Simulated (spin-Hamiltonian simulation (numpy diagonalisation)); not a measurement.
# EPR spectrum of a silicon-centred radical

A spin Hamiltonian for a silicon-centred radical, solved numerically at 9.4 GHz and averaged over a powder, gives this EPR spectrum. It is a simulation with set parameters, not a fit to a sample.

Parameters: spin S = 1/2; g⊥ = 2.0075 and g∥ = 2.0013; A⊥(²⁹Si) = −484 MHz and A∥(²⁹Si) = −640 MHz for the 4.7 % of Si atoms that are ²⁹Si; line width 0.15 mT from peak to peak.

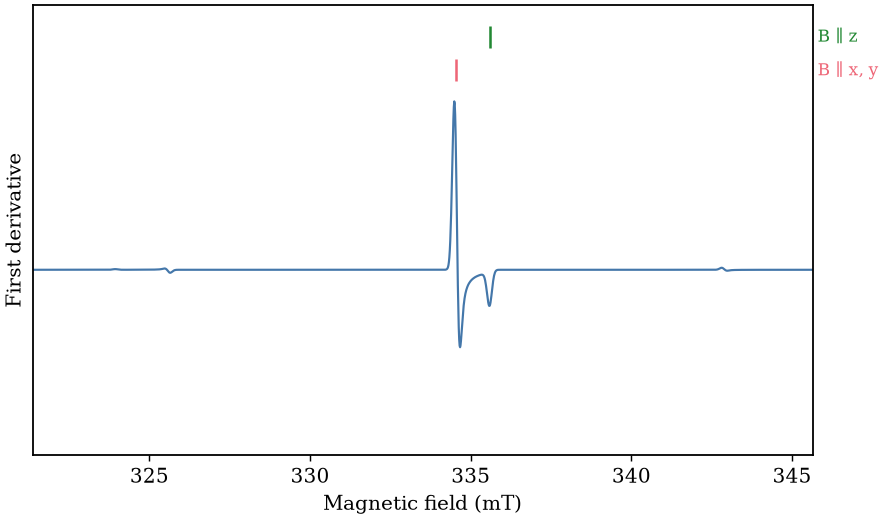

The marks above the curve show where single crystallites absorb with the field along the named axis, hyperfine splitting left out.

## Read from the plot

1. Where does the main signal, that of atoms without a nuclear spin, begin and end, and which g values belong to these fields?

## Answers

1. Apart from the line width, near 334.5 and 335.6 mT. With g = hν/(μ_B B) = 71.448 × ν (GHz) / B (mT) these are g = 2.008 and 2.001.
